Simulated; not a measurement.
## What other settings do to the phonons of GaSb (model cell, started as NiAs type)

Wanted: the effect of changed and faulty phonon settings on GaSb (model cell, started as NiAs type).

Calculated with an electronic-structure code; DFT r2SCAN, scalar-relativistic, plane waves, PAW; PAW set soft_1.

The structure was built from a prototype and need not be the compound's stable phase.

### 1. The starting structure

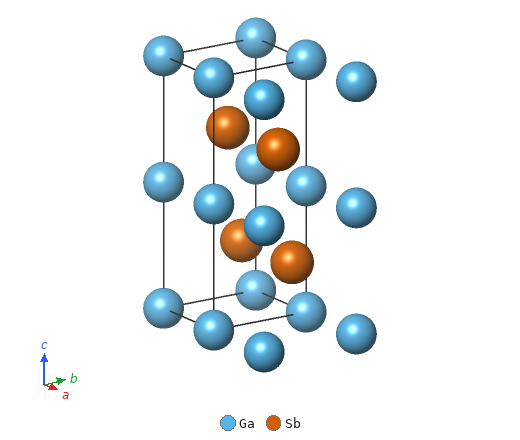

The cell as given, slightly off an axis (gallium blue, antimony orange). 2×1×1 cells are drawn. Some periodic images of atoms are drawn too.

### 2. Modes at Γ

The cell comes from relaxations at this level that are not shown. The zone centre comes first: it holds the modes that light can see, as far as symmetry allows. No field response is asked, since the mesh shows no gap.

input.yaml

```yaml
crystal:
  lattice:
    - [3.9636075947, -2.9062e-06, 0.0]
    - [-1.9818012805, 3.4325863207, 0.0]
    - [0.0, 0.0, 7.009069616]
  atoms:
    - { symbol: Ga, position: [0.0, 0.0, 0.0] }
    - { symbol: Ga, position: [0.0, 0.0, 0.5] }
    - { symbol: Sb, position: [0.3333333333, 0.6666666667, 0.25] }
    - { symbol: Sb, position: [0.6666666667, 0.3333333333, 0.75] }
kpoints:
  mp_grid: { grid: [12, 12, 6] }
hamiltonian:
  xc: r2scan
  pseudopotentials: { kind: paw, paw: { folder: soft_1 } }
scf:
  occupations: { method: methfessel_paxton, width: 0.2 }
output:
  eigenvalues: true
phonons:
  method: dfpt
```

Started as:

```
$ dft run input.yaml --threads 4 --pin off --max-ram 10240MiB --backend cpu --events-out ev --progress --plain --runs-dir out
```

Numbers of over 12 decimals in the logs are rounded to 6 here.

The log of the run:

```text
Engine: dft, aarch64-unknown-linux-gnu
Pseudopotentials: kind: paw
Pseudopotential: Ga, paw, valence charge 13, recommended cutoff 500 eV (meta_gga), soft_1/Ga.paw
Pseudopotential: Sb, paw, valence charge 15, recommended cutoff 500 eV (meta_gga), soft_1/Sb.paw
Functional definition: r2SCAN
  parameter k0 = 0.174
  parameter k1 = 0.065
  parameter a1 = 4.9479
  exchange = r2scan_x(k0 = k0, k1 = k1, a1 = a1)
  correlation = r2scan_c
Crystal: 4 atoms, lattice volume = 95.361 Å³
Basis set: ecut = 500 eV, 2419 PW (Γ), exchange–correlation on 150×150×270 points (125 copies of the dense FFT grid, shifted against one another)
Bands: 34, of which v1, the nominal top of the filled ones, is band 28 counted from 1 (27 counted from 0)
Symmetry: 24 space group operations
k-points: 242 of 864 (irreducible under 2 space group operations, time reversal used)
Non-local potential: Ga, projectors of the file, l = 0: 2, l = 1: 2, l = 2: 3, l = 3: 1
Non-local potential: Sb, projectors of the file, l = 0: 2, l = 1: 2, l = 2: 2, l = 3: 1
PAW form: soft (Blöchl's): semilocal exchange-correlation on the pseudo side does not see the compensation charge
PAW frozen core: Ga, regenerated for the run's functional (the file was generated under x = pbe(κ = 0.804, μ = 0.219515), c = pbe(β = 0.066725))
PAW frozen core: Sb, regenerated for the run's functional (the file was generated under x = pbe(κ = 0.804, μ = 0.219515), c = pbe(β = 0.066725))
PAW one-centre angular grid: Ga, 590 points (default); XC on 160 Gauss nodes
PAW one-centre angular grid: Sb, 590 points (default); XC on 160 Gauss nodes
Initial density: superposition of atomic densities (chi_scale 0.1, normalization cell, long waves kept (reshape's long-wave potential 0.00 eV rms))
Initial wavefunctions: pseudopotential atomic-orbital guess
Functional: x = r2scan, c = r2scan; τ floored in thin density (d = 2e-4 eV/Å³)
iter 1 solved again at ethr=9.70e-4 eV; its pass at ethr=3.10e-3 eV (dr2=5.43e-1 eV) is discarded
SCF iter   1: F=—  HF=-20578.540919 eV  |F-HF|=—  |Δ(HF+E_count)|=         —  Δρ=3.04e-2  dr2=5.47e-1  dr2_τ=2.98e-3  ethr=9.70e-4  ⟨swp⟩=1.0  Hψ=42960  notcnv=0
preconditioner: auto → Kerker (q_TF=auto, 2.497 Å⁻¹)  [metal: Δε(μ)=0.023 eV  Ē_g=14.558 eV  σ=0.200 eV  W_gap=0.10  n_scr=22 (ndim 8)  ℏωp=22.8 eV  f_vac=0.000  D(μ)=2.16/eV (n_scr^D=10)]
SCF iter   2: F=—  HF=-20578.580795 eV  |F-HF|=—  |Δ(HF+E_count)|=   3.99e-2  S|Δr|=    0.00e0  Δρ=1.74e-2  dr2=1.86e-1  dr2_τ=1.39e-3  ethr=9.70e-4  ⟨swp⟩=3.0  Hψ=13832  notcnv=0
SCF iter   3: F=—  HF=-20578.592760 eV  |F-HF|=—  |Δ(HF+E_count)|=   1.20e-2  S|Δr|=    0.00e0  Δρ=5.62e-3  dr2=2.88e-2  dr2_τ=2.60e-4  ethr=3.33e-4  ⟨swp⟩=2.0  Hψ=14014  notcnv=0
SCF iter   4: F=—  HF=-20578.577200 eV  |F-HF|=—  |Δ(HF+E_count)|=   1.56e-2  S|Δr|=    0.00e0  Δρ=1.89e-3  dr2=4.43e-3  dr2_τ=2.42e-5  ethr=5.14e-5  ⟨swp⟩=2.0  Hψ=12569  notcnv=0
SCF iter   5: F=—  HF=-20578.578817 eV  |F-HF|=—  |Δ(HF+E_count)|=   1.62e-3  S|Δr|=    0.00e0  Δρ=6.66e-4  dr2=8.27e-4  dr2_τ=5.11e-6  ethr=7.91e-6  ⟨swp⟩=2.0  Hψ=12600  notcnv=0
SCF iter   6: F=—  HF=-20578.578908 eV  |F-HF|=—  |Δ(HF+E_count)|=   9.07e-5  S|Δr|=    0.00e0  Δρ=2.47e-4  dr2=7.98e-5  dr2_τ=4.54e-7  ethr=1.48e-6  ⟨swp⟩=3.0  Hψ=12679  notcnv=0
SCF iter   7: F=—  HF=-20578.578940 eV  |F-HF|=—  |Δ(HF+E_count)|=   3.22e-5  S|Δr|=    0.00e0  Δρ=6.81e-5  dr2=5.90e-6  dr2_τ=4.00e-8  ethr=1.43e-7  ⟨swp⟩=2.0  Hψ=12581  notcnv=0
SCF iter   8: F=—  HF=-20578.578943 eV  |F-HF|=—  |Δ(HF+E_count)|=   3.08e-6  S|Δr|=    0.00e0  Δρ=1.22e-5  dr2=1.23e-7  dr2_τ=1.55e-9  ethr=1.05e-8  ⟨swp⟩=2.0  Hψ=14533  notcnv=0
SCF iter   9: F=—  HF=-20578.578942 eV  |F-HF|=—  |Δ(HF+E_count)|=   1.28e-6  S|Δr|=    0.00e0  Δρ=3.06e-6  dr2=1.11e-8  dr2_τ=4.56e-11  ethr=2.19e-10  ⟨swp⟩=2.0  Hψ=12683  notcnv=0
SCF iter  10: F=—  HF=-20578.578942 eV  |F-HF|=—  |Δ(HF+E_count)|=   7.68e-9  S|Δr|=    0.00e0  Δρ=6.89e-7  dr2=2.67e-10  dr2_τ=1.43e-11  ethr=1.98e-11  ⟨swp⟩=2.0  Hψ=11877  notcnv=0
SCF iter  11: F=—  HF=-20578.578942 eV  |F-HF|=—  |Δ(HF+E_count)|=  5.82e-11  S|Δr|=    0.00e0  Δρ=1.41e-7  dr2=2.43e-11  dr2_τ=1.37e-13  ethr=1.00e-12  ⟨swp⟩=2.8  Hψ=15866  notcnv=0
SCF iter  12: F=-20578.578942 eV  HF=-20578.578942 eV  |F-HF|=3.64e-12  |Δ(HF+E_count)|=  2.18e-11  S|Δr|=    0.00e0  Δρ=6.34e-8  dr2=5.40e-12  dr2_τ=2.00e-14  ethr=1.00e-12  ⟨swp⟩=6.2  Hψ=35921  notcnv=0
SCF 1 converged in 12 iterations: F = -20578.578942 eV  dr2 = 5.40e-12
  greatest PAW one-centre occupation: 0.995 electrons in one spin orbital (limit 2), on the Sb atom at site 3 (counted from 0), in its partial waves of l = 2
DFPT response loops at Γ: preconditioner auto → Kerker (q_TF=auto, 2.497 Å⁻¹) (partly filled bands, converged f_vac=0.000); β = 1.00, the filter's whole step (`scf.mixing.beta` (0.50) is not read by the response loops under this deck's `scf.mixing.preconditioner`; to damp them name `kerker` or `kerker_dos`, under which they read `scf.mixing.beta`, and type it under 1.00, their step now; both keys bind the ground state too); Broyden in place of MSR1
SCF converged after 12 iterations
Stability not checked: this state was not tested for a lower state beside it, because cold or Methfessel-Paxton smearing, or corrected tetrahedra, fill the levels in a way that the test cannot read (fill_not_monotonic; see scf.lower_state_search)
Free energy (F): -20578.578942 eV
Harris-Foulkes:  -20578.578942 eV  (|F-HF|=3.64e-12)
Internal energy: -20578.577524 eV  (E = F + TS)
E sigma→0 (E₀):  -20578.578587 eV
Entropy (-TS):   -0.001417 eV (-0.354 meV/atom)
Fermi energy:    9.980544 eV
Step filling:    the computed levels leave a gap of 0.0261 eV = 0.1 smearing widths at the electron count; against every level under it full and every level over it empty, smearing changes F+E_penalty+E_count by +0.018 meV and its σ→0 estimate by +0.372 meV
--- Per-component energies (eV) ---
  E_band       = -419.072372
  E_kinetic    = 545.178998
  E_local      = -5725.146157  (includes V_loc(G=0)·N_el)
  E_nonlocal   = 592.277090
  E_hartree    = 3011.839493
  E_xc         = -295.735968
  E_vxc        = -305.348087  (∫ρ·V_xc dr)
  E_paw        = -13138.383085  (= ΣΔE_a)
  E_vpaw       = -1567.245316  (= ΣTr[D̂ρ^β])
  E_aug_tail   = 0.000156  (compensation charges beyond the density's cutoff)
  E_vtau       = 17.532000  (kinetic-family band-sum trace: ∫τ·v_τ [+ j·A + Jᵃ·Aᵃ] dr)
  E_ewald      = -5568.314035
  E_core_change = -0.294017  (= ΣΔE_core)
  E_smearing   = -0.001417  (= −TS)
  E_closure    = -0.000000  (closes the sum)
  Σ components = -20578.578942   (vs F -20578.578942, Δ=0.00e0)
--- Band table (eV; the first three rows and the last of 242) ---
  k-point 0: bands = [... 24 lower, 9.8160, 10.2491, 10.2491, 10.9224, 10.9224, 13.5255, 14.0742, 14.0742, ... 2 higher]
  k-point 1: bands = [... 24 lower, 10.2964, 10.2964, 10.8849, 10.8849, 10.9307, 13.3808, 14.0326, 14.0326, ... 2 higher]
  k-point 2: bands = [... 24 lower, 10.4263, 10.4263, 10.7723, 10.7723, 11.8491, 13.0078, 14.0091, 14.0091, ... 2 higher]
  k-point 241: bands = [... 24 lower, 6.2593, 6.2593, 8.4479, 8.4479, 10.9924, 10.9924, 12.8545, 12.8545, ... 2 higher]
--- Phonons (Γ-DFPT): 4 representative perturbations + reference, on 242 of 864 k-points (Σ response iterations 31) ---
  k mesh reduced under 2 symmetry operations, with k and −k counted as one. Each operation leaves every solved perturbation unchanged. A smaller set is not considered because the functional reads the kinetic-energy density
  ASR residual: 1.189e-4 → 0.000e0 eV/Å²; symmetrization residual: 1.718e-4 eV/Å²
  ASR residual per site (eV/Å²): 1.19e-4 1.19e-4 3.32e-5 3.32e-5
  Γ frequencies (cm⁻¹): 0.00 0.00 0.00 76.45 76.45 88.87 88.87 98.59 105.46 117.77 117.77 126.56
  non-analytic LO–TO correction: not included (Born effective charges unavailable; polar crystals: no LO–TO splitting at Γ)
```

It took 6.8 min on 4 threads of Arm Neoverse V2, shared host; peak memory 4.1 GiB; 27 min of CPU time.

This step gave:

- volume per atom: 23.84 Å³
- gap on the k-mesh: 0 eV
- sum-rule residual before enforcement: 1.19e-4 eV/Å²
- point group: 6/mmm
- highest optical mode at the zone centre (no LO-TO term): 126.6 cm⁻¹
- lowest optical zone-centre mode: 76.45 cm⁻¹

Patterns of degenerate modes are one choice out of their space. Modes at Γ, with each element's share of the kinetic energy:

```tsv
mode	frequency (cm⁻¹)	symmetry	Ga %	Sb %
1	0.0	acoustic	36	64
2	0.0	acoustic	36	64
3	0.0	acoustic	36	64
4	76.5	E2g	0	100
5	76.5	E2g	0	100
6	88.9	E2u	100	0
7	88.9	E2u	100	0
8	98.6	A2u	64	36
9	105.5	B1g	0	100
10	117.8	E1u	64	36
11	117.8	E1u	64	36
12	126.6	B2u	100	0
```

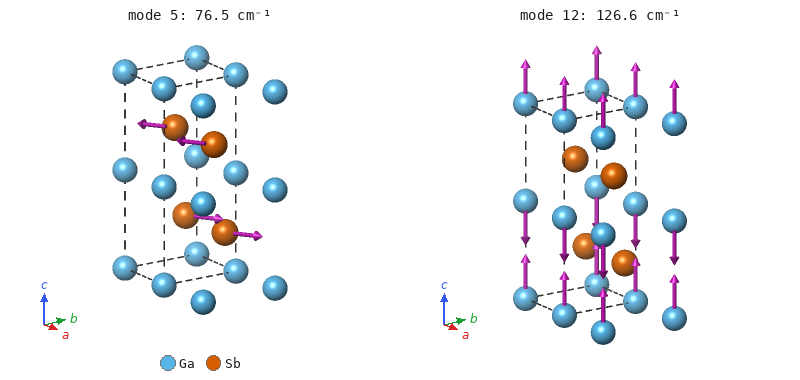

Displacement patterns of modes 5 and 12 at Γ; arrows are exaggerated. 2×1×1 cells are drawn. Some periodic images of atoms are drawn too.

Before it was imposed, the acoustic sum rule was missed by 1.2e-4 eV/Å². Small misses are needed for a sound result but don't prove that mesh and cutoff are converged. The lowest optical mode is real, 76.5 cm⁻¹.

### 3. Phonons on a q mesh

The mesh has a single point along some directions, so zone-edge points there are not solved. Linear response on a 2×2×1 q mesh gives force constants as far as a supercell of that size would.

Edit input.yaml of step 2 so:

```diff
@@ -21 +21,9 @@
   method: dfpt
+  qmesh: [2, 2, 1]
+  temperatures: { t_max: 1000, t_step: 50 }
+  qpath:
+    path:
+      - [[0.0, 0.0, 0.0], [0.5, 0.0, 0.0], [0.33333333, 0.33333333, 0.0], [0.0, 0.0, 0.0], [0.0, 0.0, 0.5], [0.5, 0.0, 0.5], [0.33333333, 0.33333333, 0.5], [0.0, 0.0, 0.5]]
+      - [[0.5, 0.0, 0.5], [0.5, 0.0, 0.0]]
+      - [[0.33333333, 0.33333333, 0.5], [0.33333333, 0.33333333, 0.0]]
+    npoints: 10
```

The log of the run:

```text
[...]
Crystal: 4 atoms, lattice volume = 95.361 Å³
Basis set: ecut = 500 eV, 2419 PW (Γ), exchange–correlation on 150×150×270 points (125 copies of the dense FFT grid, shifted against one another)
Bands: 34, of which v1, the nominal top of the filled ones, is band 28 counted from 1 (27 counted from 0)
Symmetry: 24 space group operations
k-points: 242 of 864 (irreducible under 2 space group operations, time reversal used)
[...]
SCF iter  12: F=-20578.578942 eV  HF=-20578.578942 eV  |F-HF|=3.64e-12  |Δ(HF+E_count)|=  2.18e-11  S|Δr|=    0.00e0  Δρ=6.34e-8  dr2=5.40e-12  dr2_τ=2.00e-14  ethr=1.00e-12  ⟨swp⟩=6.2  Hψ=35921  notcnv=0
SCF 1 converged in 12 iterations: F = -20578.578942 eV  dr2 = 5.40e-12
[...]
phonons: the bands overlap, so this run is a metal and interpolates without the dipole-dipole term. If the crystal is really an insulator or semiconductor, its LO-TO splitting is missing
[...]
NSCF: frozen V_eff on 76 k-points
WARN: eigensolver did not converge in 3 slots of this pass, the one above among them; of largest residual over every band (k=1): 1 band(s) unlocked (lowest unlocked band 33, counted from 0; max residual 2.41e-5 eV among the unlocked bands, 2.41e-5 eV over every band); of lowest unlocked band (k=1): band 33
[...]
SCF converged after 12 iterations
[...]
Free energy (F): -20578.578942 eV
[...]
Internal energy: -20578.577524 eV  (E = F + TS)
E sigma→0 (E₀):  -20578.578587 eV
Entropy (-TS):   -0.001417 eV (-0.354 meV/atom)
Fermi energy:    9.980544 eV
[...]
--- Band table (eV; the first three rows and the last of 242) ---
  k-point 0: bands = [... 24 lower, 9.8160, 10.2491, 10.2491, 10.9224, 10.9224, 13.5255, 14.0742, 14.0742, ... 2 higher]
  k-point 1: bands = [... 24 lower, 10.2964, 10.2964, 10.8849, 10.8849, 10.9307, 13.3808, 14.0326, 14.0326, ... 2 higher]
  k-point 2: bands = [... 24 lower, 10.4263, 10.4263, 10.7723, 10.7723, 11.8491, 13.0078, 14.0091, 14.0091, ... 2 higher]
  k-point 241: bands = [... 24 lower, 6.2593, 6.2593, 8.4479, 8.4479, 10.9924, 10.9924, 12.8545, 12.8545, ... 2 higher]
[...]
ASR residual: 1.189e-4 → 0.000e0 eV/Å²; symmetrization residual: 1.718e-4 eV/Å²
  ASR residual per site (eV/Å²): 1.19e-4 1.19e-4 3.32e-5 3.32e-5
[...]
--- Phonons (arbitrary-q DFPT): 2 irreducible q on the 2×2×1 mesh ---
  q = [0.0000, 0.0000, 0.0000] (star 1, of the zone-centre solve; hermiticity 5.36e-5, symmetrization 5.23e-5): -0.00 0.00 0.00 76.45 76.45 88.87 88.87 98.59 105.46 117.77 117.77 126.56
  q = [0.0000, -0.5000, 0.0000] (star 3, 6 solved perturbations in 1878 linear systems a pass and spin channel, the states on 436 of 864 k-point pairs; hermiticity 3.39e-5, symmetrization 3.31e-8): 31.62 41.06 58.89 77.02 83.49 90.87 107.33 112.61 128.12 134.11 138.83 148.90
  sum rule: each row above includes the acoustic sum rule's correction from the zone centre's row sums; it moved no ω² by more than (0.68 cm⁻¹)²
  mesh force constants: q→R imaginary residual 2.00e-17; ASR residual 1.189e-4 → 0.000e0 eV/Å²; symmetrization residual 7.550e-15 eV/Å²
  interpolated dispersion: 93 rows × 12 modes
  density of states and harmonic sums: on the 18×18×9 q-mesh, interpolated from the force constants of a 2×2×1 supercell (no non-analytic term)
  largest difference from the sums on the solved wave vectors: F 1.75e-1 eV, S 2.40e-4 and C_V 6.45e-5 eV/K
  zero-point energy: 0.069424 eV/cell   skipped modes (ω ≤ 0): 3   left out of the sums: 8.57e-5 of the cell's modes: C_V's classical limit lies that fraction below 3 k_B per atom; for a crystal, a wire or a layer, F and S can be off by more, and a phonons.interpolated_qmesh denser along its periods is the remedy for the sampling
```

It took 20 min on 4 threads; peak memory 5.2 GiB; 80 min of CPU time.

This step gave:

- lowest mode on the q mesh (acoustic modes at Γ apart): 31.62 cm⁻¹
- highest frequency at a solved wavevector (no LO-TO term at Γ): 148.9 cm⁻¹

Frequencies (cm⁻¹) solved at each irreducible wavevector; negative means imaginary. Frequencies by wavevector, by row:

```tsv
q in reciprocal lattice units	star	mode 1	mode 2	mode 3	mode 4	mode 10	mode 11	mode 12
0 0 0	1	0	0	0	76.5	117.8	117.8	126.6
0 -0.5 0	3	31.6	41.1	58.9	77	134.1	138.8	148.9
```

Symmetry leaves 2 wavevectors to solve. The lowest mode among them, the acoustic zeros apart, lies at q = (0, -0.5, 0) and is real, 31.6 cm⁻¹.

### 4. Test: a key typed from memory

The change under test: a key typed from memory. Against the base run the input also has no q mesh and a cap on SCF iterations.

This step: DFT r2SCAN, scalar-relativistic, plane waves, PAW.

input.yaml, the sections that differ from step 3:

```yaml
scf:
  occupations: { method: methfessel_paxton, width: 0.2 }
  max_iter: 90
phonons:
  method: dfpt
  dielectrics: [2, 2, 2]
# crystal, kpoints, hamiltonian, output: as in step 3
```

The log of the run:

```text
Error: YAML parse error: error: line 23 column 3: unknown field `dielectrics`, expected one of method, supercell, amplitude, qpath, qmesh, interpolated_qmesh, qpoints, eigenvectors, temperatures, dr2_threshold, exx_dynamical_matrix_threshold, symmetry_images, mixed_precision, dielectric, raman, dynamical_quadrupoles, non_analytic_term, field_mesh, carrier_screening, isolated, response_accuracy, lo_to_directions, rigi [...]
  --> <input>:23:3
   |
21 | phonons:
22 |   method: dfpt
23 |   dielectrics: [2, 2, 2]
   |   ^ unknown field `dielectrics`, expected one of method, supercell, amplitude, qpath, qmesh, interpolated_qmesh, qpoints, eigenvectors, temperatures, dr2_threshold, exx_dynamical_matrix_threshold, symmetry_images, mixed_precision, dielectric, raman, dynamical_quadrupoles, non_analytic_term, field_mesh, carrier_screening, isolated, response_accuracy, lo_to_directions, rigid_motions, displaced_sites, displacement_patterns, masses, electron_phonon_deformation_potentials, third_order, lattice_thermal_conductivity, electrical_resistivity, superconductivity, electron_phonon_force_constants, electron_occupations, carrier_mobility, self_consistent, thermal_expansion, commensurate_couplings
```

Run time: 0.02 s. Hardware: 4 threads; peak memory 0.023 GiB.

The input was rejected at the start.

The program's message: “Error: YAML parse error: error: line 23 column 3: unknown field `dielectrics`, expected one of method, supercell, amplitude, qpath, qmesh, interpolated_qmesh, qpoints, eigenvectors, temperatures, dr2_ …”

A key was misspelt on purpose.

(Part 1 of 2 ends here.)

[Logs are printed without paths, hosts, clocks, repeated set-up lines and the standing remarks that a program may print on its own settings, such as how far it seeks lower states.]

[Hosts, paths, dates, database ids (printed as entryN), source tags and the programs' standing remarks are cut or masked in the printed files.]
